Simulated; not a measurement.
SiH3ClF: geometry relaxation

SiH3ClF, multiplicity 2, computed with UKS LDA/def2-SVP.

The input holds or restrains some coordinates. It belongs to a series of runs on one base structure; here: pulled along the bonds that form and break, towards end B. Figures and captions count atoms from 1; the log counts them from 0 in places.

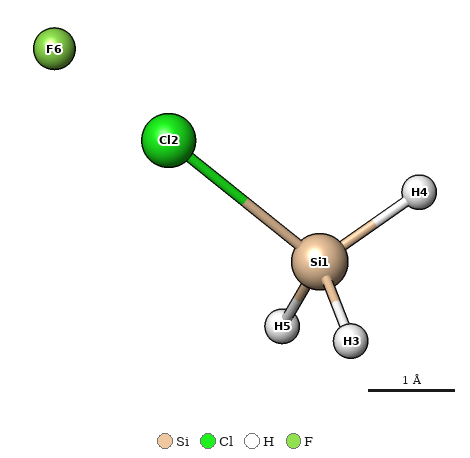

*The structure as given in the input (ball-and-stick view, seen at an oblique angle; atoms are numbered from 1 in the order of the input).*

## Input file
```yaml
crystal:
  periodic: [false, false, false]
  atoms:
    - { symbol: Si, position_ang: [0.0, 0.0, 0.0] }
    - { symbol: Cl, position_ang: [0.0, 0.0, 2.38] }
    - { symbol: H, position_ang: [1.3768, 0.0, -0.4862] }
    - { symbol: H, position_ang: [-0.6877, 1.1914, -0.4862] }
    - { symbol: H, position_ang: [-0.6877, -1.1914, -0.4862] }
    - { symbol: F, position_ang: [0.0, 0.0, 4.18] }
magnetization:
  spin_polarized: true
  initial_magnetization: 1
basis:
  gaussian: { orbitals: def2-SVP }
hamiltonian:
  xc: lda
relax:
  f_tol: 0.15
  max_steps: 25
  restrain:
    - { distance: [1, 5], at: 1.5, k: 30.0 }
    - { distance: [0, 1], at: 3.33, k: 30.0 }
```

Machine: 1 thread of AMD EPYC (Zen 3), 32 GiB of memory available, shared host.

Launch command:
```bash
dft run input.yaml --threads 1 --pin off --max-ram 2048MiB --backend cpu --events-out ev --progress --plain --runs-dir out
```

## Output
```
The last accepted step is kept in [file] (removed where the run ends without a failure and the disk answers)
Engine: dft, x86_64-unknown-linux-gnu
Functional definition: SPW92
  exchange = slater_x
  correlation = pw_c
713 factors; their error is unknown
mean field evaluation 1: about -23061.8796 eV, gradient 2.1e1 eV
mean field evaluation 2: about -23034.7274 eV, gradient 8.0e1 eV
mean field evaluation 4: about -23063.3243 eV, gradient 8.1e0 eV
mean field evaluation 8: about -23063.6531 eV, gradient 6.9e-2 eV
mean field evaluation 16: about -23062.1760 eV, gradient 7.9e0 eV
mean field evaluation 32: about -23062.6990 eV, gradient 8.7e-1 eV
mean field -23063.65314801 eV, -847.5736200839 hartree, gradient 6.4e-5 eV, S^2 0.751907; 5 other end points of the search recorded, 0 dependent functions left out
the calculation of the forces begins
reference -23063.65317219 eV, -847.5736209723 hartree; 22, 21 occupied and 43, 44 virtual orbitals, 713 factors
relax step   1: F+E_penalty+E_count = -23063.65314801 eV  Δ(F+E_penalty+E_count) = +0.000e0 eV  max|allowed force component| = 2.709e0 eV/Å  E_restraint = 14.88750000 eV  max|allowed force component, restraints' pulls added| = 3.479e1 eV/Å  Δτ_max = 0.0000 Å  (163 SCF iters, accepted)
  distance Cl 1 - F 5 = 1.8000 Å
  distance Si 0 - Cl 1 = 2.3800 Å
these checks for a lower state are left out or cut short: starts, cluster_reference, orbital_swaps, neighbouring_geometries, increment
713 factors; their error is unknown
mean field -23062.99255396 eV, -847.5493437001 hartree, gradient 1.3e-5 eV, S^2 0.751556; 0 other end points of the search recorded, 0 dependent functions left out
the calculation of the forces begins
reference -23062.99257783 eV, -847.5493445776 hartree; 22, 21 occupied and 43, 44 virtual orbitals, 713 factors
relax step   2: F+E_penalty+E_count = -23062.99255396 eV  Δ(F+E_penalty+E_count) = +6.606e-1 eV  max|allowed force component| = 2.853e0 eV/Å  E_restraint = 5.26673224 eV  max|allowed force component, restraints' pulls added| = 1.911e1 eV/Å  Δτ_max = 0.1949 Å  (33 SCF iters, accepted)
  distance Cl 1 - F 5 = 1.6622 Å
  distance Si 0 - Cl 1 = 2.7601 Å
these checks for a lower state are left out or cut short: starts, cluster_reference, orbital_swaps, neighbouring_geometries, increment
713 factors; their error is unknown
mean field -23062.35305477 eV, -847.5258425383 hartree, gradient 1.8e-5 eV, S^2 0.751738; 0 other end points of the search recorded, 0 dependent functions left out
the calculation of the forces begins
reference -23062.35307830 eV, -847.5258434031 hartree; 22, 21 occupied and 43, 44 virtual orbitals, 713 factors
relax step   3: F+E_penalty+E_count = -23062.35305477 eV  Δ(F+E_penalty+E_count) = +6.395e-1 eV  max|allowed force component| = 5.433e0 eV/Å  E_restraint = 0.60504142 eV  max|allowed force component, restraints' pulls added| = 4.762e0 eV/Å  Δτ_max = 0.1951 Å  (34 SCF iters, accepted)
  distance Cl 1 - F 5 = 1.5463 Å
  distance Si 0 - Cl 1 = 3.1346 Å
these checks for a lower state are left out or cut short: starts, cluster_reference, orbital_swaps, neighbouring_geometries, increment
713 factors; their error is unknown
mean field evaluation 64: about -23062.5641 eV, gradient 4.1e0 eV
mean field -23062.56403689 eV, -847.5335959883 hartree, gradient 2.4e-5 eV, S^2 0.751679; 0 other end points of the search recorded, 0 dependent functions left out
the calculation of the forces begins
reference -23062.56406061 eV, -847.5335968601 hartree; 22, 21 occupied and 43, 44 virtual orbitals, 713 factors
relax step   4: F+E_penalty+E_count = -23062.56403689 eV  Δ(F+E_penalty+E_count) = -2.110e-1 eV  max|allowed force component| = 3.259e0 eV/Å  E_restraint = 0.14643686 eV  max|allowed force component, restraints' pulls added| = 3.431e-1 eV/Å  Δτ_max = 0.1929 Å  (29 SCF iters, accepted)
  distance Cl 1 - F 5 = 1.5964 Å
  distance Si 0 - Cl 1 = 3.3082 Å
these checks for a lower state are left out or cut short: starts, cluster_reference, orbital_swaps, neighbouring_geometries, increment
713 factors; their error is unknown
mean field -23062.62761449 eV, -847.5359324220 hartree, gradient 6.8e-6 eV, S^2 0.751319; 0 other end points of the search recorded, 0 dependent functions left out
the calculation of the forces begins
reference -23062.62763894 eV, -847.5359333207 hartree; 22, 21 occupied and 43, 44 virtual orbitals, 713 factors
relax step   5: F+E_penalty+E_count = -23062.62761449 eV  Δ(F+E_penalty+E_count) = -6.358e-2 eV  max|allowed force component| = 2.850e0 eV/Å  E_restraint = 0.15760280 eV  max|allowed force component, restraints' pulls added| = 6.539e-1 eV/Å  Δτ_max = 0.1294 Å  (29 SCF iters, accepted)
  distance Cl 1 - F 5 = 1.6017 Å
  distance Si 0 - Cl 1 = 3.3172 Å
these checks for a lower state are left out or cut short: starts, cluster_reference, orbital_swaps, neighbouring_geometries, increment
713 factors; their error is unknown
mean field -23062.61120199 eV, -847.5353292737 hartree, gradient 8.3e-6 eV, S^2 0.751376; 0 other end points of the search recorded, 0 dependent functions left out
the calculation of the forces begins
reference -23062.61122615 eV, -847.5353301617 hartree; 22, 21 occupied and 43, 44 virtual orbitals, 713 factors
relax step   6: F+E_penalty+E_count = -23062.61120199 eV  Δ(F+E_penalty+E_count) = +1.641e-2 eV  max|allowed force component| = 3.229e0 eV/Å  E_restraint = 0.13127849 eV  max|allowed force component, restraints' pulls added| = 7.514e-2 eV/Å  Δτ_max = 0.0396 Å  (29 SCF iters, accepted)
  distance Cl 1 - F 5 = 1.5925 Å
  distance Si 0 - Cl 1 = 3.3159 Å
713 factors; their error is unknown
mean field evaluation 96: about -23062.6112 eV, gradient 8.2e-2 eV
```

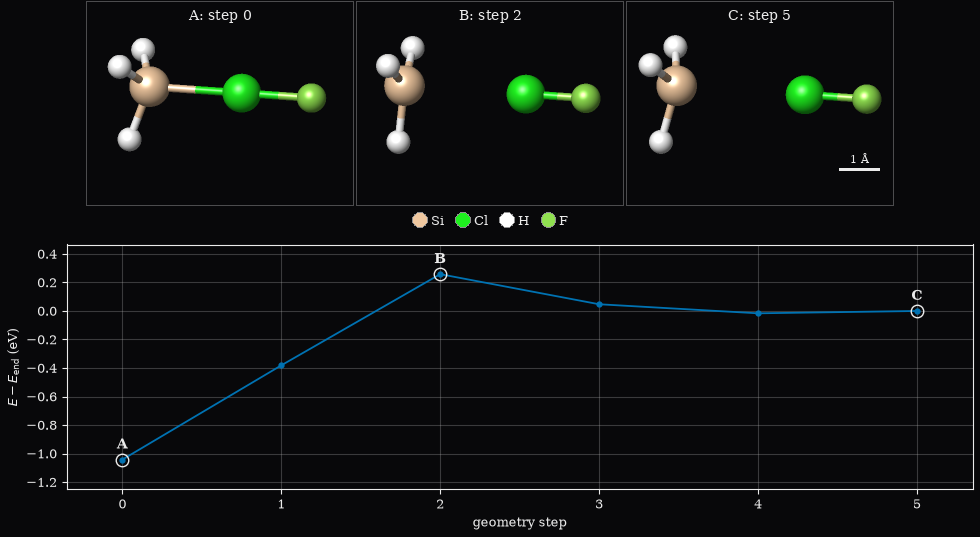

*Frames of the restrained relaxation (ball-and-stick view, seen at a tilt) above the curves, on which the letters mark them (the first geometry is step 0 here and step 1 in the log).*

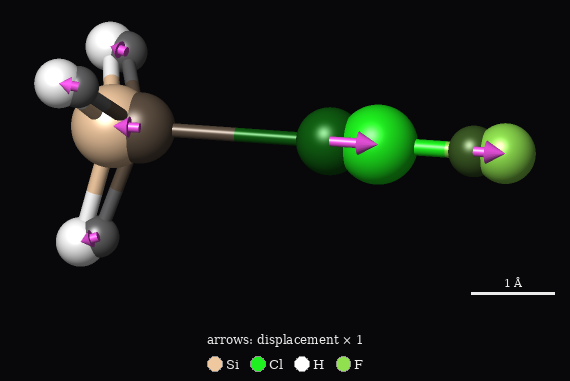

*Start (faint) and end (solid) with the displacements as pink arrows, at true length (ball-and-stick view, seen at a tilt). The two geometries are laid on each other by the best rigid fit.*

Cl2 moves most after the best rigid fit: 0.60 Å. Largest moves by element: Cl 0.60 Å, F 0.39 Å, Si 0.33 Å, H 0.23 Å. Among the contacts that change: Si1–Cl2 2.380 → 3.316 Å, Cl2–F6 1.800 → 1.592 Å, Si1–H3 1.460 → 1.503 Å. Bonds break: Si1–Cl2 (2.38 → 3.32 Å). Among the angles that change: H3–Si1–H4 109.5° → 114.1°. After 5 geometry steps the energy has risen by 1.042 eV. The largest force component goes from 2.7 to 3.2 eV/Å. (Atoms are counted from 1 in the order of the input.)

```
mean field -23062.61120199 eV, -847.5353292737 hartree, gradient 8.2e-6 eV, S^2 0.751376; 1 other end points of the search recorded, 0 dependent functions left out
the calculation of the forces begins
reference -23062.61122615 eV, -847.5353301617 hartree; 22, 21 occupied and 43, 44 virtual orbitals, 713 factors
Total energy: -23062.61122615 eV, -847.5353301617 hartree
Atom 0 at     0.000355     0.000000    -0.334728 Å, force    -0.000087    -0.000000     0.498988 eV/Å
Atom 1 at    -0.000348    -0.000000     2.981144 Å, force    -0.000864    -0.000000    -3.228680 eV/Å
Atom 2 at     1.456447     0.000000    -0.706048 Å, force    -0.039323    -0.000000    -0.017528 eV/Å
Atom 3 at    -0.727620     1.260982    -0.706296 Å, force     0.019651    -0.034031    -0.017604 eV/Å
Atom 4 at    -0.727620    -1.260982    -0.706296 Å, force     0.019651     0.034031    -0.017604 eV/Å
Atom 5 at     0.000186     0.000000     4.573623 Å, force     0.000973     0.000000     2.782428 eV/Å
Dipole moment:     0.000013     0.000000    -0.587576 e Å
```

## Trajectory as extended XYZ (Å, eV, eV/Å), 6 frames, from step=1 to step=6
```
6
Properties=species:S:1:pos:R:3:forces:R:3 step=1 energy=-23063.65315
Si    0.0000    0.0000    0.0000    0.0213   0.0000   1.5141
Cl    0.0000    0.0000    2.3800    0.0003   0.0000  -2.7088
H     1.3768    0.0000   -0.4862    0.8367   0.0000  -0.0237
H    -0.6877    1.1914   -0.4862   -0.4290   0.7432  -0.0310
H    -0.6877   -1.1914   -0.4862   -0.4290  -0.7432  -0.0310
F     0.0000    0.0000    4.1800   -0.0002   0.0000   1.2805
6
Properties=species:S:1:pos:R:3:forces:R:3 step=2 energy=-23062.99255
Si    0.0002    0.0000   -0.1949    0.0120   0.0000   1.7422
Cl    0.0000    0.0000    2.5651    0.0001   0.0000  -2.8534
H     1.4071    0.0000   -0.4986    1.1256   0.0000  -0.3206
H    -0.7029    1.2178   -0.4987   -0.5689   0.9858  -0.3233
H    -0.7029   -1.2178   -0.4987   -0.5689  -0.9858  -0.3233
F     0.0000    0.0000    4.2273    0.0000   0.0000   2.0784
6
Properties=species:S:1:pos:R:3:forces:R:3 step=3 energy=-23062.35305
Si    0.0004    0.0000   -0.3900    0.0020   0.0000   1.1014
Cl   -0.0001    0.0000    2.7446   -0.0003   0.0000  -5.4333
H     1.4437    0.0000   -0.5147    0.8564   0.0000  -0.2428
H    -0.7213    1.2497   -0.5147   -0.4292   0.7445  -0.2430
H    -0.7213   -1.2497   -0.5147   -0.4292  -0.7445  -0.2430
F     0.0000    0.0000    4.2908    0.0003   0.0000   5.0606
6
Properties=species:S:1:pos:R:3:forces:R:3 step=4 energy=-23062.56404
Si    0.0005    0.0000   -0.4208    0.0003   0.0000   0.9971
Cl   -0.0006    0.0000    2.8874   -0.0012   0.0000  -3.2586
H     1.4704    0.0000   -0.6165    0.1908   0.0000  -0.1833
H    -0.7346    1.2730   -0.6162   -0.0957   0.1660  -0.1835
H    -0.7346   -1.2730   -0.6162   -0.0957  -0.1660  -0.1835
F     0.0002    0.0000    4.4837    0.0014   0.0000   2.8119
6
Properties=species:S:1:pos:R:3:forces:R:3 step=5 energy=-23062.62761
Si    0.0004    0.0000   -0.3058   -0.0009   0.0000   0.1171
Cl   -0.0010    0.0000    3.0115   -0.0021   0.0000  -2.8500
H     1.4520    0.0000   -0.7391   -0.1730   0.0000   0.1119
H    -0.7253    1.2571   -0.7392    0.0868  -0.1504   0.1119
H    -0.7253   -1.2571   -0.7392    0.0868   0.1504   0.1119
F     0.0006    0.0000    4.6132    0.0024   0.0000   2.3973
6
Properties=species:S:1:pos:R:3:forces:R:3 step=6 energy=-23062.61120
Si    0.0004    0.0000   -0.3347   -0.0001   0.0000   0.4990
Cl   -0.0003    0.0000    2.9811   -0.0009   0.0000  -3.2287
H     1.4564    0.0000   -0.7060   -0.0393   0.0000  -0.0175
H    -0.7276    1.2610   -0.7063    0.0197  -0.0340  -0.0176
H    -0.7276   -1.2610   -0.7063    0.0197   0.0340  -0.0176
F     0.0002    0.0000    4.5736    0.0010   0.0000   2.7824
```

## Summary

| quantity | value |
| --- | --- |
| outcome | converged under the restraints of the input |
| total energy | −23062.6112 eV |
| mean-field energy | −23062.6112 eV |
| ⟨S²⟩ | 0.751 |
| largest force (length of the vector) at the end, held atoms and coordinates included | 3.229 eV/Å |
| wall time | 14 s |
| peak memory | 0.15 GiB |
